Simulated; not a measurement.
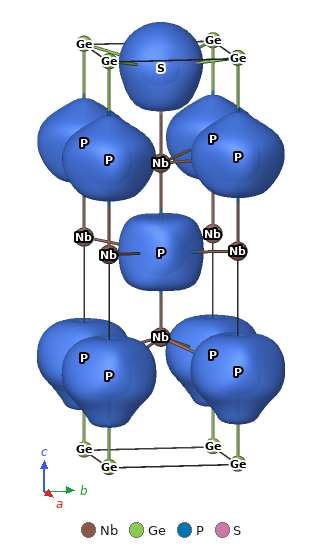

Figure 1: Nb$_{3}$GeP$_{3}$S. Isosurface of the electron localisation function at 0.65 (blue), seen slightly off an axis. Core shells and regions of very low density are left out. Sticks mark near contacts.

Space group P4mm; a cell that goes back to a database of computed crystals (as listed there, or changed since), not necessarily the ambient phase; a generated structure, not necessarily the stable one.

These are results of DFT r2SCAN, scalar-relativistic, plane waves, PAW, not measurements.

In a PAW calculation such maps are meaningful between the atoms, not at the nuclei.

The calculation's input:

```
crystal:
  lattice:
    - [3.5413473892, 0.0, 0.0]
    - [0.0, 3.5413473892, 0.0]
    - [0.0, 0.0, 11.0558302747]
  atoms:
    - { symbol: Nb, position: [0.5, 0.5, 0.2964022331] }
    - { symbol: Nb, position: [0.0, 0.0, 0.5257315093] }
    - { symbol: Nb, position: [0.5, 0.5, 0.7250754471] }
    - { symbol: Ge, position: [0.0, 0.0, 0.002164447] }
    - { symbol: P, position: [0.0, 0.0, 0.2276313288] }
    - { symbol: P, position: [0.5, 0.5, 0.5047507997] }
    - { symbol: P, position: [0.0, 0.0, 0.7579411511] }
    - { symbol: S, position: [0.5, 0.5, 0.960303084] }
basis:
  ecutwfc: 500
kpoints:
  mp_grid: { grid: [10, 10, 4] }
  band_path:
    path:
      - [[0.0, 0.0, 0.0], [0.0, 0.5, 0.0], [0.5, 0.5, 0.0], [0.0, 0.0, 0.0], [0.0, 0.0, 0.5], [0.0, 0.5, 0.5], [0.5, 0.5, 0.5], [0.0, 0.0, 0.5]]
      - [[0.0, 0.5, 0.0], [0.0, 0.5, 0.5]]
      - [[0.5, 0.5, 0.0], [0.5, 0.5, 0.5]]
    npoints: 14
hamiltonian:
  xc: r2scan
scf:
  occupations: { method: gaussian, width: 0.1 }
  n_extra_bands: 20
output:
  forces: true
  stress: true
  eigenvalues: true
  populations: true
  dos: { projected: true, de: 0.02, nscf_kmesh: { grid: [12, 12, 5] } }
  bader: true
  write_density: true
  write_potential: true
  elf: true
  volumetric_format: npy
```

Launched as:

```sh
dft run input.yaml --threads 1 --pin off --max-ram 2560MiB --backend cpu --events-out ev --progress --plain --runs-dir out
```

Below, planes, directions and counts refer to the conventional cell (a = 3.54 Å, b = 3.54 Å, c = 11.06 Å, α = 90.00°, β = 90.00°, γ = 90.00°).

Where are the electrons localised?

At this value the surface marks out one region on P in which the atom's valence shell and bonds are merged, two regions wrapped around P (the valence shell of each) and one region wrapped around S (its valence shell), counted in one cell of 8 atoms. Any copies at cell faces, edges or corners count once. Along the contacts the grid gives the following. Nb–P (2.30 Å): the ELF peaks at about 0.80 in the valence shell of P, 0.8 Å from its nucleus, and is about 0.45 at the midpoint. Ge–P (2.49 Å): the ELF peaks at about 0.85 in the valence shell of P, 0.8 Å from its nucleus, and is about 0.80 at the midpoint.

Timing: the r2SCAN single point behind this (8 atoms in its input) took 4 min of wall time on one thread of Intel Xeon Platinum 8488C (Sapphire Rapids), with a peak memory of 1.2 GiB. The host was shared, and the program was a development build.
